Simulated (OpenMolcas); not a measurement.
## Energy and gradient calculation of CaF

The run: energy and gradient calculation of CaF, multiplicity 2, SMILES [F][Ca]. Method and program: CASSCF/cc-pVDZ (OpenMolcas 26.06).

The geometry comes from this level: PBE0-D4/def2-TZVP.

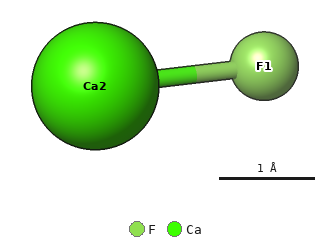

Figure 1. The structure as given in the input (ball-and-stick view, seen at a tilt; atoms are numbered from 1 in the order of the input). Sticks mark near contacts.

Input file
```
>>> EXPORT MOLCAS_PRINT=2
&GATEWAY
Coord
2
angstrom
F        0.000000       0.000000      -0.048360
Ca       0.000000       0.000000       1.901310
Basis
cc-pVDZ
Group
NoSym
RICD
&SEWARD
&RASSCF
FileOrb
$CurrDir/step2.RasOrb
Spin
2
Nactel
7 0 0
Inactive
11
Ras2
6
OrbListing
Nothing
&ALASKA
```

Hardware: 1 thread of Arm Neoverse V1, 24 GiB of memory available, shared host.

Launched with:
```bash
export MOLCAS_MEM=1860
pymolcas step10.input > step10.log
```

The program's output
```
--- Start Module: gateway ---

                                              &GATEWAY

                       available to each process: 1.9 GB of memory, 1 thread

++    Symmetry information:
      ---------------------

                    Character Table for C1

                             E
                    a        1  x, y, xy, Rz, z, xz, Ry, yz, Rx, I
--

++    Basis set information:
      ----------------------

      Basis set label: F.CC-PVDZ.........

      Electronic valence basis set:
      ------------------
      Associated Effective Charge   9.000000 au
      Associated Actual Charge      9.000000 au
      Nuclear Model: Point charge

      Shell  nPrim  nBasis  Cartesian Spherical Contaminant
         s       9       3        X
         p       4       2        X
         d       1       1                 X

      Basis set label: CA.CC-PVDZ.........

      Electronic valence basis set:
      ------------------
      Associated Effective Charge  20.000000 au
      Associated Actual Charge     20.000000 au
      Nuclear Model: Point charge

      Shell  nPrim  nBasis  Cartesian Spherical Contaminant
         s      14       5        X
         p      11       4        X
         d       5       2                 X
--

++    Molecular structure info:
      -------------------------

                    ************************************************
                    **** Cartesian Coordinates / bohr, angstrom ****
                    ************************************************

     Center  Label                x              y              z                     x              y              z
        1      F1               0.000000       0.000000      -0.091387              0.000000       0.000000      -0.048360
        2      CA2              0.000000       0.000000       3.592955              0.000000       0.000000       1.901310
--

            Nuclear Potential Energy             48.85539496 au

--- Stop Module: gateway /rc=_RC_ALL_IS_WELL_ ---

--- Start Module: seward ---

                                              &SEWARD

                       available to each process: 1.9 GB of memory, 1 thread

               SEWARD will generate:
                  Multipole Moment integrals up to order  2
                  Kinetic Energy integrals
                  Nuclear Attraction integrals (point charge)
                  One-Electron Hamiltonian integrals
                  Velocity integrals
                  Orbital angular momentum around (  0.0000   0.0000   2.4058 )
                  Velocity quadrupole around (  0.0000   0.0000   2.4058 )
                  RI decomposed two-electron repulsion integrals stored Cholesky style
                   - acCD auxiliary basis
                   - CD Threshold:   1.00E-04

                   Integrals are discarded if absolute value <: 1.00E-14
                   Integral cutoff threshold is set to       <: 1.00E-16

            Nuclear Potential Energy             48.85539496 au

      Basis set specifications :
      Symmetry species         a
      Basis functions           41

--- Stop Module: seward /rc=_RC_ALL_IS_WELL_ ---

--- Start Module: rasscf ---

                                              &RASSCF

                       available to each process: 1.9 GB of memory, 1 thread

      Header of the ONEINT file:
      --------------------------

      OrdInt status: non-squared

      Cartesian coordinates in angstrom:
      -----------------------------------------------------
      No.  Label        X            Y            Z
      -----------------------------------------------------
       1   F1         0.00000000   0.00000000  -0.04836000
       2   CA2        0.00000000   0.00000000   1.90131000
      -----------------------------------------------------
      Nuclear repulsion energy =   48.85539496

++    Wave function specifications:
      -----------------------------

      Number of closed shell electrons          22
      Number of electrons in active shells       7
      Max number of holes in RAS1 space          0
      Max nr of electrons in RAS3 space          0
      Number of inactive orbitals               11
      Number of active orbitals                  6
      Number of secondary orbitals              24
      Spin quantum number                      0.5
      State symmetry                             1
--

++    Orbital specifications:
      -----------------------

      Symmetry species                           1
                                                 a
      Frozen orbitals                            0
      Inactive orbitals                         11
      Active orbitals                            6
      RAS1 orbitals                              0
      RAS2 orbitals                              6
      RAS3 orbitals                              0
      Secondary orbitals                        24
      Deleted orbitals                           0
      Number of basis functions                 41
--

++    CI expansion specifications:
      ----------------------------

      Number of CSFs                           210
      Number of determinants                   300
      Number of root(s) required                 1
      Root chosen for geometry opt.              1
      CI root used                               1

      highest root included in the CI            1
      max. size of the explicit Hamiltonian    200
--

++    Optimization specifications:
      ----------------------------

      RASSCF algorithm: LK RI/DF
      Maximum number of macro iterations       200
      Maximum number of SX iterations          100
      Threshold for RASSCF energy            1.000E-08
      Threshold for max MO rotation          1.000E-01
      Threshold for max BLB element          1.000E-04
      Level shift parameter                  5.000E-01
      Make Quasi-Newton update
--

      The MO-coefficients are taken from the file:
      step2.RasOrb
      Title: RASSCF average (pseudo-natural) orbitals

      Total molecular charge    0.00

      ************************************************************************************************************************
      *                                            Wave function control section                                             *
      ************************************************************************************************************************

                                         RASSCF iterations: Energy and convergence statistics
                                         ----------------------------------------------------

          iter iter root      energy       change     param      element    value   shift minimum  type update hh:mm:ss
 Nr of preliminary CI iterations:   1
        1   1    4    1  -776.32203496    0.00E+00   9.24E-05   11  35 1  2.98E-05   0.37   0.00    SX    NO    0:00:00
        2   1    3    1  -776.32203496   -8.44E-10   6.51E-05   12  36 1  3.65E-06   0.37   0.00    SX    NO    0:00:00
        3   2    3    1  -776.32203888   -3.92E-06*  5.97E-05    2  15 1  2.29E-06   0.37   0.00    SX    NO    0:00:00
        4   3    3    1  -776.32203890   -2.11E-08*  1.21E-04   12  36 1  8.58E-06   0.37   0.00    SX    NO    0:00:00
        5   1    3    1  -776.32203891   -3.45E-10   3.60E-05   11  35 1 -4.95E-06   0.37   1.27    QN   YES    0:00:00
      Convergence after  5 iterations
        6   1    3    1  -776.32203891   -2.79E-11   3.60E-05   12  36 1 -1.24E-06   0.37   1.27    QN   YES    0:00:00

      ************************************************************************************************************************
                                                      Wave function printout:
                       occupation of active orbitals, and spin coupling of open shells (u,d: Spin up or down)
      ************************************************************************************************************************

      Note: transformation to natural orbitals
      has been made, which may change the order of the CSFs.

      printout of CI-coefficients larger than  0.05 for root  1
      energy=    -776.322039
      conf/sym  111111     Coeff  Weight
             1  222u00   0.99127 0.98261
            37  220u02   0.06614 0.00437
            44  2uduud   0.05112 0.00261
            56  202u20   0.06614 0.00437
            84  2uuudd   0.05589 0.00312

      Natural orbitals and occupation numbers for root  1
      sym 1:   1.999583   1.982702   1.982702   1.000019   0.017497   0.017497

      ************************************************************************************************************************
      *                                                    Final results                                                     *
      ************************************************************************************************************************

++    Final optimization conditions:
      ------------------------------

      Average CI energy                            -776.32203891
      RASSCF energy for state  1                   -776.32203891
      Super-CI energy                                -0.00000000
      RASSCF energy change                            0.00000000
      Max change in MO coefficients              -3.545E-05
      Max non-diagonal density matrix element     3.597E-05
      Maximum BLB matrix element                 -1.242E-06
      (orbital pair  12,  36 in symmetry   1)
      Norm of electronic gradient            2.254E-06
--

      Final state energy(ies):
      ------------------------

::    RASSCF root number  1 Total energy:   -776.32203891
      Von Neumann Entropy (Root   1) =  0.64477

      Mulliken population analysis for root number:  1
      -----------------------------------------------

++    Molecular charges:
      ------------------

      Mulliken charges per centre
      ---------------------------

                F1      CA2
      Total    9.5981 19.4019

      N-E     -0.5981  0.5981

      Total electronic charge=   29.000000

      Total            charge=   -0.000000
--

      Expectation values of various properties for root number:  1
      -----------------------------------------------------------

++    Molecular properties:
      ---------------------

      Charge (e):
                      =   -0.0000
      Dipole Moment (debye):
      Origin of the operator (angstrom)=    0.0000    0.0000    1.2731
                   X=  1.9501E-08               Y= -9.0034E-11               Z=  2.6185E+00           Total=  2.6185E+00
      Quadrupole Moment (debye*angstrom):
      Origin of the operator (angstrom)=    0.0000    0.0000    1.2731
                  XX= -2.3057E+01              XY=  9.2164E-13              XZ=  1.7426E-08              YY= -2.3057E+01
                  YZ=  1.2453E-09              ZZ= -3.4933E+01
      In traceless form (debye*angstrom)
                  XX=  5.9382E+00              XY=  1.3825E-12              XZ=  2.6139E-08              YY=  5.9382E+00
                  YZ=  1.8680E-09              ZZ= -1.1876E+01
--

      Mulliken spin population analysis for root number:  1
      ---------------------------------------------------

++    Molecular charges:
      ------------------

      Mulliken spin population per centre
      ---------------------------

                F1      CA2
      Total    0.0010  0.9990

      Total electronic spin=    1.000000
--

      Average orbitals are written to the RASORB file
      Natural orbitals for root   1 are written to the RASORB.1 file
      Spin density orbitals for root   1 are written to the SPDORB.1 file

--- Stop Module: rasscf /rc=_RC_ALL_IS_WELL_ ---

--- Start Module: alaska ---

                                              &ALASKA

                       available to each process: 1.9 GB of memory, 1 thread

                     Threshold for contributions to the gradient: 1.000E-07

                    ********************************************
                    * Symmetry Adapted Cartesian Displacements *
                    ********************************************

           Irreducible representation : a
           Basis function(s) of irrep: x, y, xy, Rz, z, xz, Ry, yz, Rx, I

 Basis Label        Type   Center Phase
   1   F1           x         1     1
   2   F1           y         1     1
   3   F1           z         1     1
   4   CA2          x         2     1
   5   CA2          y         2     1
   6   CA2          z         2     1

                     No automatic utilization of translational and rotational invariance of the energy is employed.

 RI-ERI gradients!

 **************************************************
 *              Molecular gradients               *
 **************************************************

  Irreducible representation: a
 ------------------------------------------------------------------------------------------
                              X                       Y                       Z
 ------------------------------------------------------------------------------------------
  F1                4.80181493011728E-11    1.48514598107722E-12    1.36808388026406E-02
  CA2              -4.80181493011670E-11   -1.48514598107733E-12   -1.36808388026513E-02
 ------------------------------------------------------------------------------------------

--- Stop Module: alaska /rc=_RC_ALL_IS_WELL_ ---

.##################.
.# Happy landing! #.
.##################.

    Timing: Wall=2.45 User=1.97 System=0.39
```

Results in brief

- outcome: converged
- total energy: −776.322039 hartree
- CASSCF energy: −776.322039 hartree
- basis functions: 41
- largest force: 0.703 eV/Å
- wall time: 2.7 s
- peak memory: 0.087 GiB
